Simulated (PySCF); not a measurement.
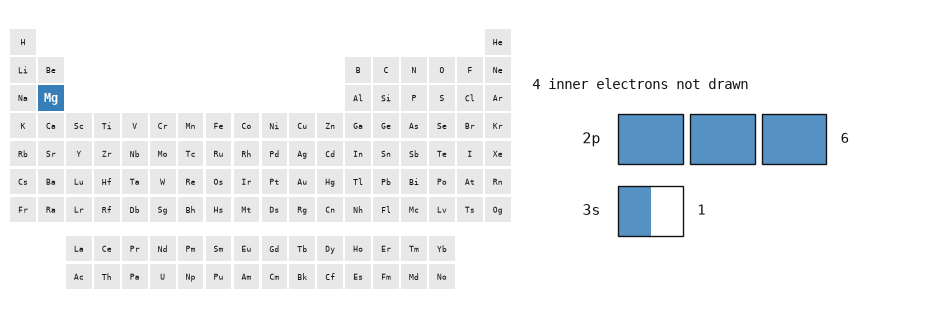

*Left, the place of magnesium in the periodic table; right, the outer shells of the nominal configuration: a box for each of the 2l + 1 orbitals, shaded by the share of the shell that is filled, with the electron count at the right.*

# Atomic calculation, with input and output: Mg⁺

System: Mg⁺, configuration 1s2 2s2 2p6 3s1, multiplicity 2.
Method: unrestricted wB97X-V, dyall-acv3z, spin-free X2C-1e, Gaussian nucleus (PySCF).

Input file:
```python
from pyscf import gto, scf, dft, mp, cc
import basis_set_exchange as bse
mol = gto.M(atom="Mg 0 0 0", charge=1, spin=1, symmetry="D2h",
            basis=gto.basis.parse(bse.get_basis("dyall-acv3z", elements=["Mg"], fmt="nwchem")),
            nucmod="G")
mf = dft.UKS(mol, xc="WB97X_V").sfx2c1e()
mf.irrep_nelec = {'Ag': (3, 2), 'B1u': (1, 1), 'B2u': (1, 1), 'B3u': (1, 1)}
mf.kernel()
```

The script is an equivalent of what the driver set up; the driver started from orbitals of its own, so the log can be shorter than this script's would be, and it computed the properties (radii, ⟨L²⟩, response) afterwards. It held the occupations shell by shell, which the script's counts by irreducible representation don't always enforce.

Log (extracts):
```
damping factor = 0
level_shift factor = 0
DIIS = <class 'pyscf.scf.diis.CDIIS'>
diis_start_cycle = 1
diis_space = 10
diis_damp = 0
SCF conv_tol = 1e-09
SCF conv_tol_grad = None
number electrons alpha = 6  beta = 5
XC functionals = WB97X_V
    N. Mardirossian and M. Head-Gordon.,  Phys. Chem. Chem. Phys. 16, 9904-9924 (2014)
NLC functional = WB97X_V
cycle= 1 E= -200.072089899051  delta_E= -0.00452  |g|= 0.0168  |ddm|= 0.0792
cycle= 2 E= -200.072144278895  delta_E= -5.44e-05  |g|= 0.00657  |ddm|= 0.0166
cycle= 3 E= -200.072151442261  delta_E= -7.16e-06  |g|= 0.00157  |ddm|= 0.00414
cycle= 4 E= -200.072152379394  delta_E= -9.37e-07  |g|= 0.000208  |ddm|= 0.00275
cycle= 5 E= -200.072152459998  delta_E= -8.06e-08  |g|= 2.48e-05  |ddm|= 0.00118
cycle= 6 E= -200.072152461071  delta_E= -1.07e-09  |g|= 2.62e-06  |ddm|= 0.000154
cycle= 7 E= -200.072152461087  delta_E= -1.63e-11  |g|= 2.18e-07  |ddm|= 2.49e-05
converged SCF energy = -200.072152461087  <S^2> = 0.75003998  2S+1 = 2.00004
```

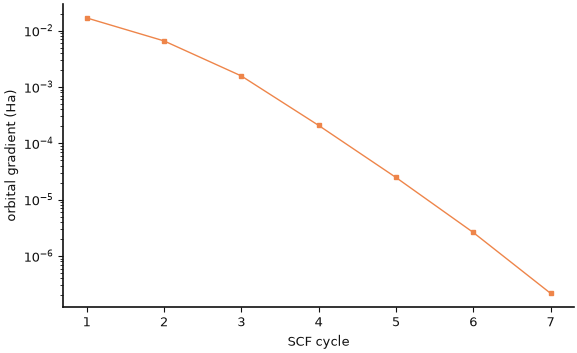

*Convergence: orbital gradient against the SCF cycle.*

The residual falls at every step. It goes from 0.017 to 2.2×10⁻⁷ in 7 steps.

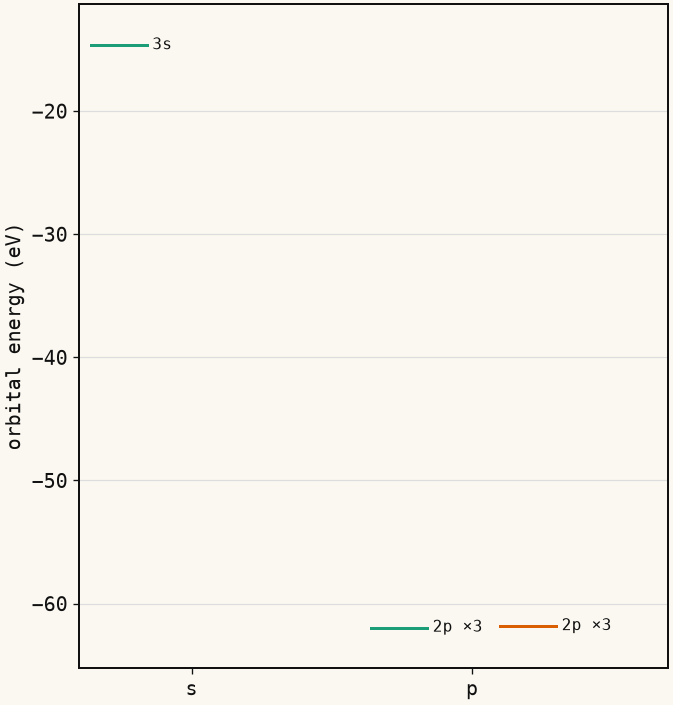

*Orbital energies of the mean field, from the top down to −62.0 eV, by angular momentum, α spin at the left of each column and β at the right; ×n counts the orbitals under one label.*

The highest filled orbital is 3s α at −14.7 eV, the lowest empty one s β at −6.25 eV.

Results in brief:

- outcome: converged
- total energy: −200.072152 hartree
- ⟨S²⟩: 0.750
- SCF iterations: 7
- hardware: 1 CPU thread, shared host
- CPU time: 5.5 s (integrals apart)
